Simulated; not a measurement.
The calculation used the in-house radial solver at this level: scalar-relativistic Kohn-Sham, PBE, spin-polarised, spherical densities, point nucleus. The occupation of the 7p shell is varied from Lv⁺ ([Rn] 5f14 6d10 7s2 7p3 (high spin)) to Lv ([Rn] 5f14 6d10 7s2 7p4 (high spin)), with spherical fractional occupations. Wanted, and plotted below: the total energy less the straight line between the end points, and the eigenvalue of 7p↓ (the dashed line is minus the energy to take the whole electron out).

The curve is convex (below the straight line), with the largest deviation among the points computed, −0.79 eV, at 0.5. The end points differ by 7.61 eV, the energy to take the electron out. The eigenvalue, which is the slope of the energy (Janak's theorem), moves from −10.8 eV at 0 to −4.53 eV at 1; for a straight line it would stay constant, and a parabola would sag by an eighth of this change, scaled to a whole electron, 0.78 eV. Convexity is the mark of the delocalisation error, which puts fractional charges too low; for p, d and f shells the spherical spreading of the fraction adds to it.

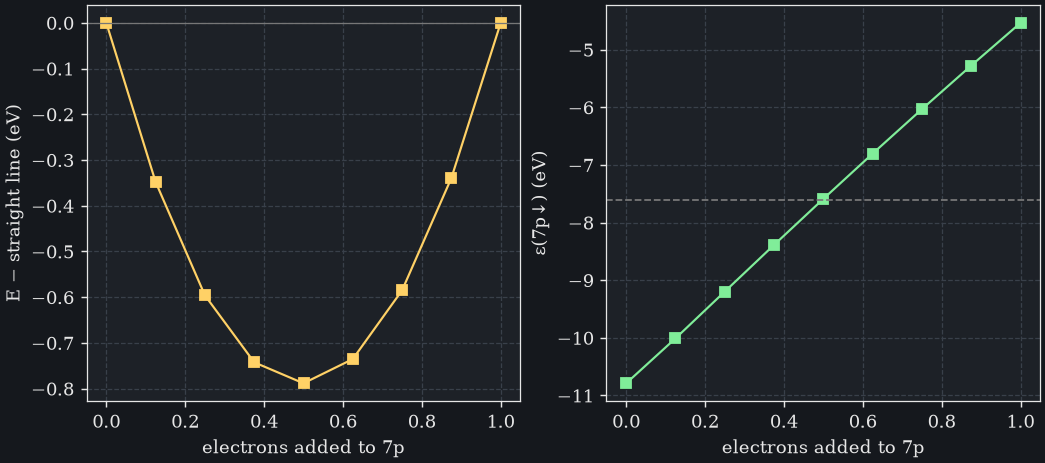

Cost: 9 timed runs behind this took 0.43 to 0.47 s of wall time each (median 0.46 s), on one thread (processor not recorded).
